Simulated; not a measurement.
# Amorphous Si:H with 0 at. % H: density of states by PBEsol, PBE and r²SCAN

Amorphous Si:H with 0 at. % H. The cell has 68 atoms. It was melted and quenched with a machine-learned potential, then relaxed with PBE. The same atoms were then run with PBEsol, PBE and r²SCAN, each at the Γ point alone. Each curve has its zero at its own highest filled level.

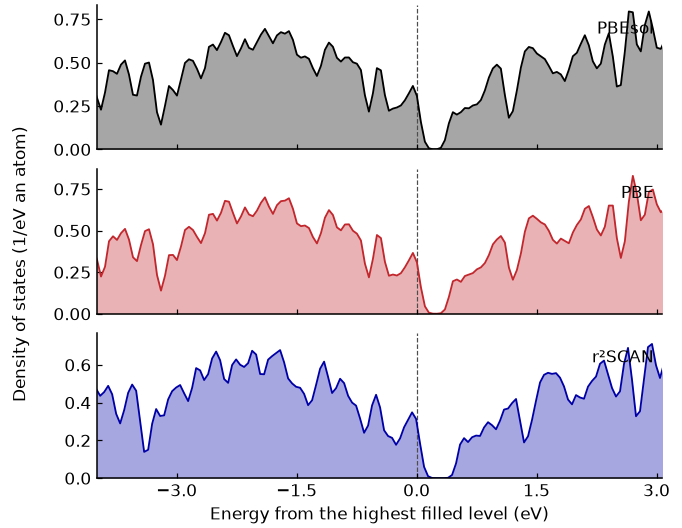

| functional | gap (eV) |
| --- | --- |
| PBEsol | 0.45 |
| PBE | 0.47 |
| r²SCAN | 0.57 |

From PBEsol to r²SCAN the gap grows by 0.12 eV, from 0.45 to 0.57 eV.

Values given without a source come from calculations.

Measured cost of the runs behind these results (SCF and DOS, Si, 68 atoms, k-mesh 1×1×1), all on 4 threads of Arm Neoverse V2, shared host:

| level | cutoff | wall time |
| --- | --- | --- |
| PBE | 420 eV | 11 s |
| r2SCAN | 500 eV | 34 s |
| PBEsol | 420 eV | 11 s |
